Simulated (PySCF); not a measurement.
C₅H₁₂SSi₂

```xyz
20

Si    2.6746   -0.6648   -0.1344
C     0.8367   -0.6519   -0.6256
C     0.1433    0.6957   -0.3854
C     0.1071    0.9982    1.0847
C    -0.7031    0.4789    1.9970
S    -1.9910   -0.7037    1.8008
Si   -2.4093   -0.6112   -0.3100
C    -1.2610    0.7234   -1.0044
H     3.3598    0.4126   -0.8547
H     3.2457   -1.9554   -0.5223
H     2.8254   -0.4646    1.3063
H     0.3089   -1.4265   -0.0650
H     0.7387   -0.9093   -1.6833
H     0.7401    1.4763   -0.8740
H     0.8481    1.7048    1.4350
H    -0.6098    0.7526    3.0366
H    -2.1726   -1.9434   -0.8603
H    -3.8101   -0.2213   -0.4325
H    -1.1753    0.6126   -2.0862
H    -1.7015    1.7077   -0.8257
```

Geometry: GFN2-xTB.

All numbers below come from PySCF 2.14.0, PBE0/pcSseg-1, SCF density, gas phase, non-relativistic.

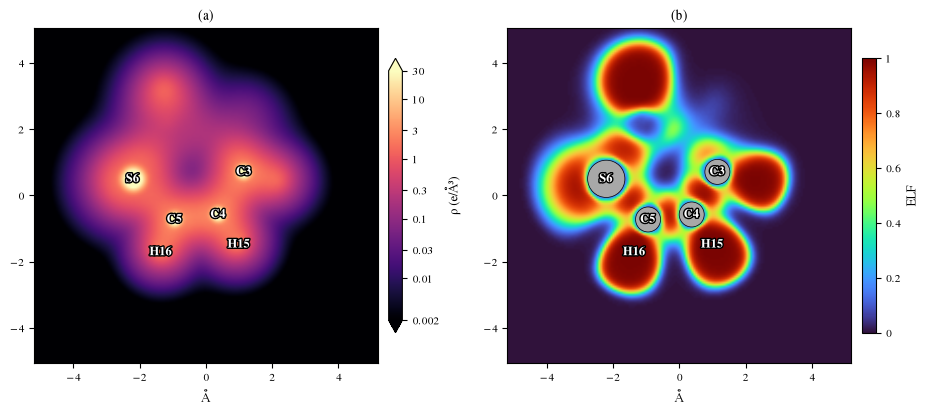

Figure 1. (a) total electron density; (b) ELF on the plane of atoms C3, C4 and C5. Grey discs cover the atomic cores in the ELF map.

**Describe what can be read from this map.**

The section cuts through C, S and H sites. C–C (1.33 Å): ρ is about 2.3 e/Å³ halfway; the ELF peaks at about 0.90 between the atoms: a short, multiple covalent bond. C–S (1.76 Å): the density is about 1.3 e/Å³ at the midpoint; the ELF peaks at about 0.90 between the atoms: a covalent bond. C–H (1.08 Å): ρ is about 2 e/Å³ halfway; the ELF climbs to about 1 towards the hydrogen, as it does in any bond to H: a covalent bond by its length. C–C (1.50 Å): the density is about 1.7 e/Å³ at the midpoint; the ELF peaks at about 0.95 between the atoms; localised, covalent bonding. The ELF also peaks beside S6, away from the bonds: lone-pair regions.

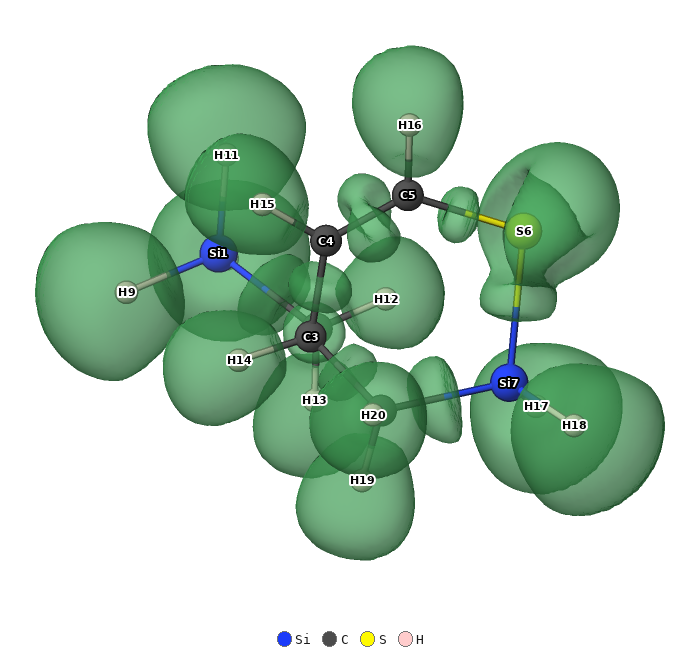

Figure 2. Isosurface of the ELF at 0.8 (green), seen at an oblique angle. Only the valence region is drawn (cores and ρ < 0.01 e/Å³ removed).

**Describe the localisation domains.**

The surface consists of four regions between bonded C–C atoms (shared pairs), one region between bonded C–S atoms (shared pairs), two regions between bonded C–Si atoms (shared pairs), twelve regions around hydrogen nuclei and one region on S in which the atom's valence shell and bonds are merged.

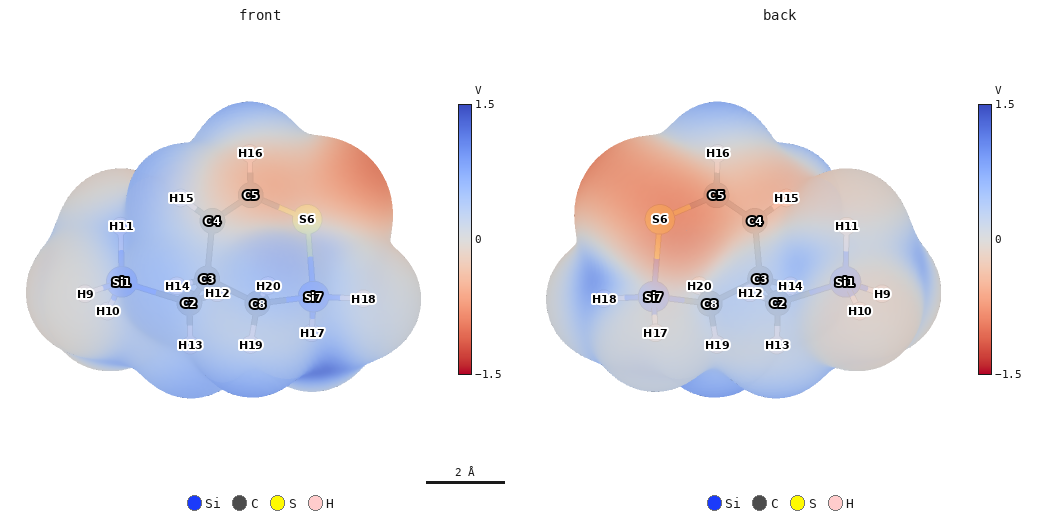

Figure 3. The molecular electrostatic potential painted on the density surface at 0.001 e/bohr³, seen from the front and from behind; the colour scale runs from red (negative) to blue (positive).

**Where is the surface potential most negative and most positive?**

The most negative region (about −0.8 V) lies over S6, the most positive (about +1.0 V) over Si7.

**How polar is the molecule by this calculation?**

Its dipole moment is 2.00 D.

Run time: the PBE0/pcSseg-1 NMR shielding run behind this (20 atoms in its input) took 1.7 min (wall time) on one thread of Arm Neoverse N1, with a peak memory of 0.94 GiB. The host was shared, so the time is rough.
